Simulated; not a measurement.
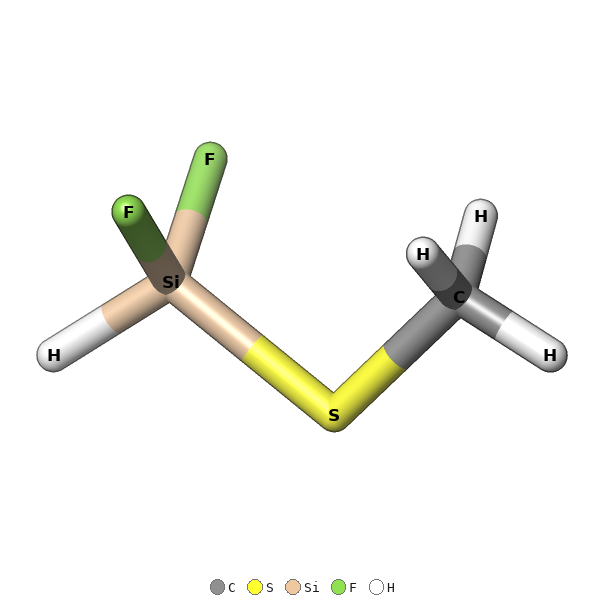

Starting geometry of the run.

The calculation was set up as follows.

```yaml
crystal:
  periodic: [false, false, false]
  atoms:
    - {symbol: C, position_ang: [0.190581, -0.971667, -1.160863]}
    - {symbol: S, position_ang: [0.771305, -0.947198, 0.566507]}
    - {symbol: Si, position_ang: [-0.094106, 0.853042, 1.190968]}
    - {symbol: F, position_ang: [-1.671882, 0.831435, 1.003873]}
    - {symbol: F, position_ang: [0.394589, 2.071269, 0.295478]}
    - {symbol: H, position_ang: [0.584068, -1.886956, -1.600247]}
    - {symbol: H, position_ang: [0.576664, -0.115443, -1.711087]}
    - {symbol: H, position_ang: [-0.896936, -0.992844, -1.203278]}
    - {symbol: H, position_ang: [0.234217, 1.112061, 2.601549]}
basis:
  gaussian: {orbitals: "6-31G*"}
hamiltonian: {xc: {name: PBE}, dispersion: d3bjatm}
md: {timestep: 1 fs, n_steps: 20, ensemble: nve, temperature: 500, initial_velocities: maxwell_boltzmann, seed: 627}
```

It was started with:

```sh
dft run in.yaml --threads 4 --pin off --events-out ev --progress --plain --max-ram 10444MiB
```

What the program printed (its end):

```
mean field -25236.18508501 eV, -927.4126961736 hartree, gradient 2.5e-5 eV, S^2 0.000000; 1 other end points of the search recorded, 0 dependent functions left out
the calculation of the forces begins
reference -25236.18511919 eV, -927.4126974297 hartree; 29, 29 occupied and 62, 62 virtual orbitals, 1015 factors
md step    20: t =    20.00 fs  T =   308.5 K  F+E_penalty+E_count = -25236.38430007 eV  E_kin = 0.279122 eV  conserved = -25236.10517763 eV  (29 SCF iters, 3 dispersion substeps)
Total energy: -25236.38433425 eV, -927.4200184479 hartree
Atom 0 at     0.249002    -0.878442    -1.225711 Å, force    -0.419474    -0.912629     1.758539 eV/Å
Atom 1 at     0.771155    -1.010020     0.588705 Å, force    -0.213973     0.354362     0.158827 eV/Å
Atom 2 at    -0.067991     0.842130     1.251688 Å, force    -1.128708     0.097047    -2.114805 eV/Å
Atom 3 at    -1.701633     0.909250     1.018639 Å, force     0.787107    -0.287359     0.549789 eV/Å
Atom 4 at     0.332423     2.039724     0.187349 Å, force     0.298221    -0.522084     0.778674 eV/Å
Atom 5 at     0.873813    -1.635182    -1.700651 Å, force     0.050596     0.101233    -0.510629 eV/Å
Atom 6 at     0.458831     0.143096    -1.460346 Å, force     0.155781     0.751920    -0.912856 eV/Å
Atom 7 at    -0.826606    -1.134678    -1.254805 Å, force     0.289809     0.137004    -0.336126 eV/Å
Atom 8 at     0.305438     1.062761     2.637297 Å, force     0.180641     0.280506     0.628586 eV/Å
Dipole moment:     0.091604    -0.119299    -0.085187 e Å
```

The run converged.

The calculation behind this (9 atoms in its input) needed 20 s on 4 threads of AMD EPYC 7R43. The host was shared with other jobs. The program was a development build.
